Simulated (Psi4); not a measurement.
**Energy and gradient calculation of MoCl₄O**

MoCl₄O, computed with SVWN5/def2-SVP, RKS (Psi4 1.11).

A bond length was changed on purpose from its optimised value. The run did not end well.

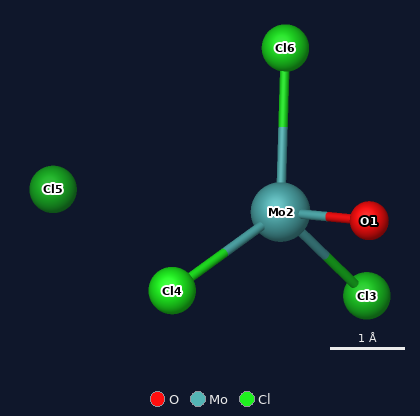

**Figure 1.** The structure as given in the input (ball-and-stick view, seen at a tilt; atoms are numbered from 1 in the order of the input). Sticks mark near contacts. Bond lengths as drawn: Cl–Mo 2.23 Å and Mo–O 1.67 Å.

**Input file (cl4moo.py)**
```python
import psi4

psi4.set_memory(2200000000)
psi4.set_num_threads(1)
psi4.set_output_file('cl4moo.out', False)

mol = psi4.geometry("""
0 1
O     -1.315699    -3.158203     1.502876
Mo    -0.728659    -1.750223     0.831776
Cl     1.396581    -2.359933     1.145286
Cl    -1.716249    -2.146553    -1.131344
Cl     0.775250     1.861870    -0.884910
Cl    -1.753229    -0.473773     2.351136
symmetry c1
""")

psi4.set_options({
    'basis': 'def2-SVP',
    'puream': True,
    'e_convergence': 1e-09,
    'd_convergence': 1e-06,
    'scf_type': 'pk',
    'dft_radial_points': 99,
    'dft_spherical_points': 590,
    'level_shift': 0.3,
    'level_shift_cutoff': 1e-09,
    'maxiter': 150,
})

e_tot, wfn = psi4.gradient("scf", dft_functional={"name": "SVWN5", "x_functionals": {"LDA_X": {}}, "c_functionals": {"LDA_C_VWN": {}}}, return_wfn=True)
print('gradient / Eh bohr^-1')
print(e_tot.np.round(6))
print(f'energy = {wfn.energy():.10f} Eh')
```

Hardware: 1 thread of AMD EPYC (Zen 5), 16 GiB of memory available, shared host.

Launched with:
```bash
python cl4moo.py
```

**What the program printed**
```
Psi4 1.11 release

gradient() will perform analytic gradient computation.

   => Loading Basis Set <=

    Name: DEF2-SVP
    Role: ORBITAL
    Keyword: BASIS

    !!!  WARNING: ECP capability is in beta. Please check occupations closely.  !!!

         ---------------------------------------------------------
                                   SCF
                              RKS Reference
                        1 Threads,   2098 MiB Core
         ---------------------------------------------------------

  ==> Geometry <==

    Molecular point group: c1
    Full point group: C1

    Geometry (in Angstrom), charge = 0, multiplicity = 1:

       Center              X                  Y                   Z               Mass
    ------------   -----------------  -----------------  -----------------  -----------------
         O           -0.772852076750    -1.854225019110     0.883299352792    15.994914619570
         MO          -0.185812076750    -0.446245019110     0.212199352792    97.905404820000
         CL           1.939427923250    -1.055955019110     0.525709352792    34.968852682000
         CL          -1.173402076750    -0.842575019110    -1.750920647208    34.968852682000
         CL           1.318096923250     3.165847980890    -1.504486647208    34.968852682000
         CL          -1.210382076750     0.830204980890     1.731559352792    34.968852682000

  Running in c1 symmetry.

  Rotational constants: A =      0.03230  B =      0.01929  C =      0.01928 [cm^-1]
  Rotational constants: A =    968.25030  B =    578.16075  C =    577.96311 [MHz]
  Nuclear repulsion =  537.962432045785249

  Charge       = 0
  Multiplicity = 1
  Electrons    = 90
  Nalpha       = 45
  Nbeta        = 45

  ==> Algorithm <==

  SCF Algorithm Type is PK.
  DIIS enabled.
  MOM disabled.
  Fractional occupation disabled.
  Guess Type is SAD.
  Energy threshold   = 1.00e-09
  Density threshold  = 1.00e-06
  Integral threshold = 1.00e-12

  ==> Primary Basis <==

  Basis Set: DEF2-SVP
    Blend: DEF2-SVP
    Number of shells: 49
    Number of basis functions: 117
    Number of Cartesian functions: 127
    Spherical Harmonics?: true
    Max angular momentum: 3

  Core potential: DEF2-SVP
    Number of shells: 4
    Number of ECP primitives: 14
    Number of ECP core electrons: 28
    Max angular momentum: 3

  ==> DFT Potential <==

   => LibXC <=

    Version 7.1.2

   => Composite Functional: SVWN5 <=

    Slater exchange
    Vosko, Wilk & Nusair (VWN5)

    Deriv               =              1
    GGA                 =          FALSE
    Meta                =          FALSE

    Exchange Hybrid     =          FALSE
    MP2 Hybrid          =          FALSE

   => Exchange Functionals <=

    1.0000         XC_LDA_X

   => Correlation Functionals <=

    1.0000     XC_LDA_C_VWN

   => LibXC Density Thresholds  <==

    XC_LDA_C_VWN:  1.00E-15
    XC_LDA_X:  1.00E-15

   => Molecular Quadrature <=

    Radial Scheme          =       TREUTLER
    Pruning Scheme         =           NONE
    Nuclear Scheme         =       TREUTLER

    Blocking Scheme        =         OCTREE
    BS radius alpha        =              1
    Pruning alpha          =              1
    Radial Points          =             99
    Spherical Points       =            590
    Total Points           =         334432
    Total Blocks           =           2577
    Max Points             =            256
    Max Functions          =            101
    Weights Tolerance      =       1.00E-15

  ==> Integral Setup <==

  Using in-core PK algorithm.
   Calculation information:
      Number of atoms:                   6
      Number of AO shells:              49
      Number of primitives:            103
      Number of atomic orbitals:       127
      Number of basis functions:       117

      Integral cutoff                 1.00e-12
      Number of threads:                 1

  Performing in-core PK
  Using 47658312 doubles for integral storage.
  We computed 468798 shell quartets total.
  Whereas there are 750925 unique shell quartets.

  ==> DiskJK: Disk-Based J/K Matrices <==

    J tasked:                  Yes
    K tasked:                   No
    wK tasked:                  No
    Memory [MiB]:             1429
    Schwarz Cutoff:          1E-12

  Cached 50.0% of DFT collocation blocks in 0.080 [GiB].

  Minimum eigenvalue in the overlap matrix is 1.0733768687E-02.
  Reciprocal condition number of the overlap matrix is 2.7176228043E-03.
    Using symmetric orthogonalization.

  ==> Pre-Iterations <==

  SCF Guess: Superposition of Atomic Densities via on-the-fly atomic UHF (no occupation information).

   -------------------------
    Irrep   Nso     Nmo
   -------------------------
     A        117     117
   -------------------------
    Total     117     117
   -------------------------

  ==> Iterations <==

                        Total Energy        Delta E     RMS |[F,P]|

   @RKS iter SAD: -1976.60905908499672   -1.97661e+03   0.00000e+00
   @RKS iter   1: -1975.95071566438696    6.58343e-01   1.26412e-02 ADIIS/DIIS/SHIFT
   @RKS iter   2: -1961.09874433628875    1.48520e+01   3.38543e-02 ADIIS/DIIS/SHIFT
   @RKS iter   3: -1969.55317510002237   -8.45443e+00   2.84831e-02 ADIIS/DIIS/SHIFT
   @RKS iter   4: -1971.95027412870422   -2.39710e+00   2.23078e-02 ADIIS/DIIS/SHIFT
   @RKS iter   5: -1975.78583243014259   -3.83556e+00   1.58366e-02 ADIIS/DIIS/SHIFT
   @RKS iter   6: -1976.60793042816249   -8.22098e-01   9.98329e-03 ADIIS/DIIS/SHIFT
   @RKS iter   7: -1976.71073929340082   -1.02809e-01   8.27692e-03 ADIIS/DIIS/SHIFT
   @RKS iter   8: -1976.11832246792460    5.92417e-01   1.14809e-02 ADIIS/DIIS/SHIFT
   @RKS iter   9: -1974.73138030255836    1.38694e+00   1.74248e-02 ADIIS/DIIS/SHIFT
[... 131 lines of further cycles ...]
   @RKS iter 141: -1977.13490994906442   -6.20048e-09   3.44894e-07 DIIS/SHIFT
   @RKS iter 142: -1977.13490995505481   -5.99039e-09   2.94068e-07 DIIS/SHIFT
   @RKS iter 143: -1977.13490995987854   -4.82373e-09   3.38238e-07 DIIS/SHIFT
   @RKS iter 144: -1977.13490996412247   -4.24393e-09   4.11332e-07 DIIS/SHIFT
   @RKS iter 145: -1977.13490996878386   -4.66139e-09   4.34168e-07 DIIS/SHIFT
   @RKS iter 146: -1977.13490997386111   -5.07725e-09   4.07159e-07 DIIS/SHIFT
   @RKS iter 147: -1977.13490997897884   -5.11773e-09   3.90843e-07 DIIS/SHIFT
   @RKS iter 148: -1977.13490998384714   -4.86830e-09   3.94838e-07 DIIS/SHIFT
   @RKS iter 149: -1977.13490998883913   -4.99199e-09   3.55983e-07 DIIS/SHIFT
   @RKS iter 150: -1977.13490999357828   -4.73915e-09   3.16516e-07 DIIS/SHIFT

PsiException: Could not converge SCF iterations in 150 iterations.

  Failed to converge.
```

**Standard output**
```
psi4.driver.p4util.exceptions.SCFConvergenceError: Could not converge SCF iterations in 150 iterations.
```

**Outcome**

- outcome: not converged
- wall time: 66 s
- peak memory: 0.66 GiB

**Diagnosis**

The run did not converge: “psi4.driver.p4util.exceptions.SCFConvergenceError: Could not converge SCF iterations in 150 iterations.” Its last values are not results. Further notes kept with the run: occupations held by overlap or a lasting level shift; may not be the lowest state.
